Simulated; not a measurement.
# Run report: TaN, geometry relaxation

TaN (P-6m2, 20 atoms in the cell), computed with DFT PBE, scalar-relativistic, plane waves, PAW.

The structure was built on a prototype by a generator; it need not be a known phase. The run did not end well. It belongs to a series of runs on one base structure; here: stacking ABCABABACB. Figures and captions count atoms from 1; the log counts them from 0 in places.

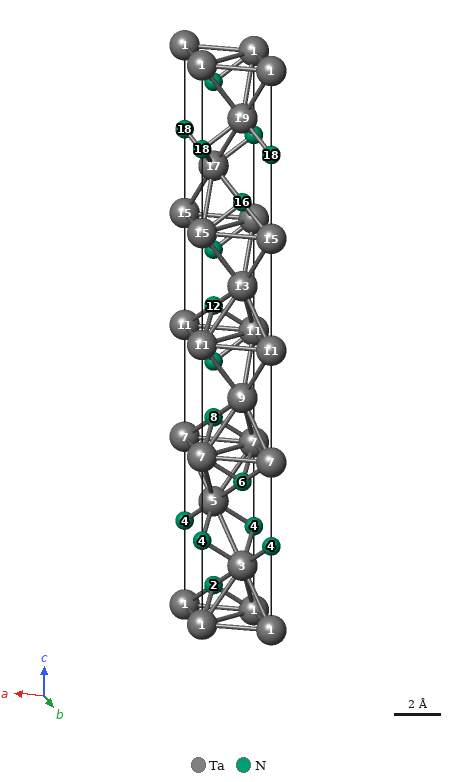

*The structure as given in the input (ball-and-stick view of the cell of the calculation, seen at an oblique angle; atoms are numbered from 1 in the order of the input).*

Near neighbours in the crystal (not all of them lie inside the picture): Ta has 6 N at 2.21 Å and 12 Ta at 3.12 to 3.13 Å; N has 6 Ta at 2.21 Å.

Input:
```yaml
crystal:
  lattice:
    - [3.1298722571, 0.0, 0.0]
    - [-1.5649361286, 2.7105488853, 0.0]
    - [0.0, 0.0, 25.3954344837]
  atoms:
    - { symbol: Ta, position: [0.0, 0.0, 0.0] }
    - { symbol: "N", position: [0.6666666667, 0.3333333333, 0.05] }
    - { symbol: Ta, position: [0.3333333333, 0.6666666667, 0.1] }
    - { symbol: "N", position: [0.0, 0.0, 0.15] }
    - { symbol: Ta, position: [0.6666666667, 0.3333333333, 0.2] }
    - { symbol: "N", position: [0.3333333333, 0.6666666667, 0.25] }
    - { symbol: Ta, position: [0.0, 0.0, 0.3] }
    - { symbol: "N", position: [0.6666666667, 0.3333333333, 0.35] }
    - { symbol: Ta, position: [0.3333333333, 0.6666666667, 0.4] }
    - { symbol: "N", position: [0.6666666667, 0.3333333333, 0.45] }
    - { symbol: Ta, position: [0.0, 0.0, 0.5] }
    - { symbol: "N", position: [0.6666666667, 0.3333333333, 0.55] }
    - { symbol: Ta, position: [0.3333333333, 0.6666666667, 0.6] }
    - { symbol: "N", position: [0.6666666667, 0.3333333333, 0.65] }
    - { symbol: Ta, position: [0.0, 0.0, 0.7] }
    - { symbol: "N", position: [0.3333333333, 0.6666666667, 0.75] }
    - { symbol: Ta, position: [0.6666666667, 0.3333333333, 0.8] }
    - { symbol: "N", position: [0.0, 0.0, 0.85] }
    - { symbol: Ta, position: [0.3333333333, 0.6666666667, 0.9] }
    - { symbol: "N", position: [0.6666666667, 0.3333333333, 0.95] }
basis:
  ecutwfc: 420
kpoints:
  mp_grid: { grid: [12, 12, 2] }
hamiltonian:
  xc: pbe
scf:
  occupations: { method: gaussian, width: 0.1 }
output:
  forces: true
  stress: true
  eigenvalues: true
  populations: true
relax:
  adjacent_minimum: "off"
  f_tol: 0.01
  max_steps: 45
  cell: { stress_tol: 0.05 }
```

Hardware: 1 thread of Arm Neoverse N1, 16 GiB of memory available, shared host.

Launched with:
```bash
dft run input.yaml --threads 1 --pin off --max-ram 2560MiB --backend cpu --events-out ev --progress --plain --runs-dir out
```

Output:
```
Engine: dft, aarch64-unknown-linux-gnu
Pseudopotentials: kind: paw
Pseudopotential: Ta, paw, valence charge 13, recommended cutoff 420 eV (normal), Ta.paw
Pseudopotential: N, paw, valence charge 5, recommended cutoff 420 eV (normal), N.paw
Functional definition: PBE
  parameter kappa = 0.804
  parameter beta = 0.06672455060314922
  exchange = pbe_x(kappa = kappa, mu = beta*pi^2/3)
  correlation = pbe_c(beta = beta)
Crystal: 20 atoms, lattice volume = 215.447 Å³
Basis set: ecut = 420 eV, 4177 PW (Γ), exchange–correlation on 48×48×360 points (8 copies of the dense FFT grid, shifted against one another)
Bands: 110, of which v1, the nominal top of the filled ones, is band 90 counted from 1 (89 counted from 0)
Symmetry: 12 space group operations
Space group: P-6m2 (ITA 187), of the structure as read, at distance tolerance 6.0e-5 Å
k-points: 38 of 288 (time reversal used)
Non-local potential: Ta, projectors of the file, l = 0: 3, l = 1: 2, l = 2: 2, l = 3: 1
Non-local potential: N, projectors of the file, l = 0: 2, l = 1: 2, l = 2: 1
PAW form: soft (Blöchl's): semilocal exchange-correlation on the pseudo side does not see the compensation charge
PAW one-centre angular grid: Ta, 590 points (default); XC on 64 Gauss nodes
PAW one-centre angular grid: N, 110 points (default); XC on 64 Gauss nodes
Initial density: superposition of atomic densities (neutral atoms: chi_scale 0, normalization atom), corrected by the library's trained network
Initial wavefunctions: pseudopotential atomic-orbital guess
Functional: x = pbe(κ = 0.804, μ = 0.2195149727645171), c = pbe(β = 0.06672455060314922)
SCF iter   1: F=—  HF=-103179.024445 eV  |F-HF|=—  |Δ(HF+E_count)|=         —  Δρ=9.23e-3  dr2=3.95e0  ethr=1.77e-3  ⟨swp⟩=5.8  Hψ=15892  notcnv=0
preconditioner: auto → Kerker (q_TF=auto, 2.648 Å⁻¹)  [metal: Δε(μ)=0.018 eV  Ē_g=9.602 eV  σ=0.100 eV  W_gap=0.10  n_scr=86 (ndim 8)  ℏωp=25.3 eV  f_vac=0.000  D(μ)=7.73/eV (n_scr^D=74)]
SCF iter   2: F=—  HF=-103178.964032 eV  |F-HF|=—  |Δ(HF+E_count)|=   6.04e-2  Δρ=5.78e-3  dr2=2.08e0  ethr=1.77e-3  ⟨swp⟩=1.0  Hψ=4826  notcnv=0  defer=2
SCF iter   3: F=—  HF=-103178.906798 eV  |F-HF|=—  |Δ(HF+E_count)|=   5.72e-2  Δρ=1.47e-3  dr2=2.52e-2  ethr=1.15e-3  ⟨swp⟩=1.6  Hψ=3907  notcnv=0  defer=3
SCF iter   4: F=—  HF=-103178.905799 eV  |F-HF|=—  |Δ(HF+E_count)|=   1.00e-3  Δρ=4.79e-4  dr2=2.66e-3  ethr=1.40e-5  ⟨swp⟩=1.8  Hψ=4347  notcnv=0  defer=52
SCF iter   5: F=—  HF=-103178.905683 eV  |F-HF|=—  |Δ(HF+E_count)|=   1.16e-4  Δρ=1.26e-4  dr2=1.84e-4  ethr=1.48e-6  ⟨swp⟩=2.0  Hψ=4723  notcnv=0  defer=52
SCF iter   6: F=—  HF=-103178.905673 eV  |F-HF|=—  |Δ(HF+E_count)|=   9.18e-6  Δρ=3.46e-5  dr2=1.69e-5  ethr=1.02e-7  ⟨swp⟩=2.0  Hψ=4529  notcnv=0  defer=57
SCF iter   7: F=—  HF=-103178.905592 eV  |F-HF|=—  |Δ(HF+E_count)|=   8.16e-5  Δρ=1.24e-5  dr2=1.34e-6  ethr=9.38e-9  ⟨swp⟩=1.7  Hψ=4438  notcnv=0  defer=247
```

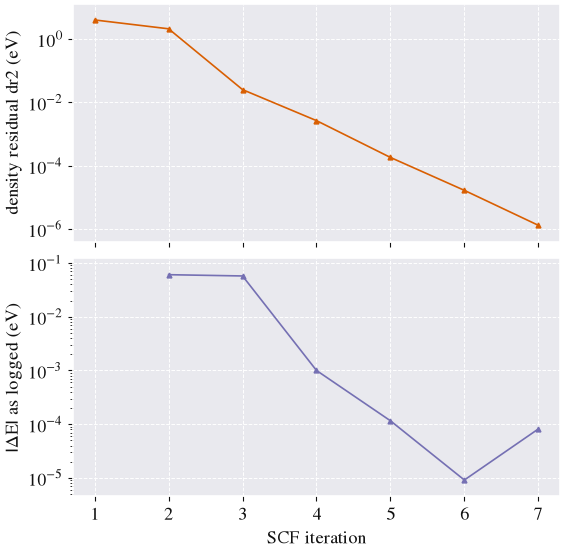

*Convergence of the self-consistent field: density residual dr2 and size of the energy change against the SCF iteration.*

The run ended after 7 iterations.

What the run reported:

- outcome: stopped at the time limit
- space group (tolerance 0.01 Å): P-6m2 (187)
- wall time: 2.1 min
- peak memory: 0.85 GiB

Diagnosis:

The run was cut off by its time limit, so the output is incomplete.
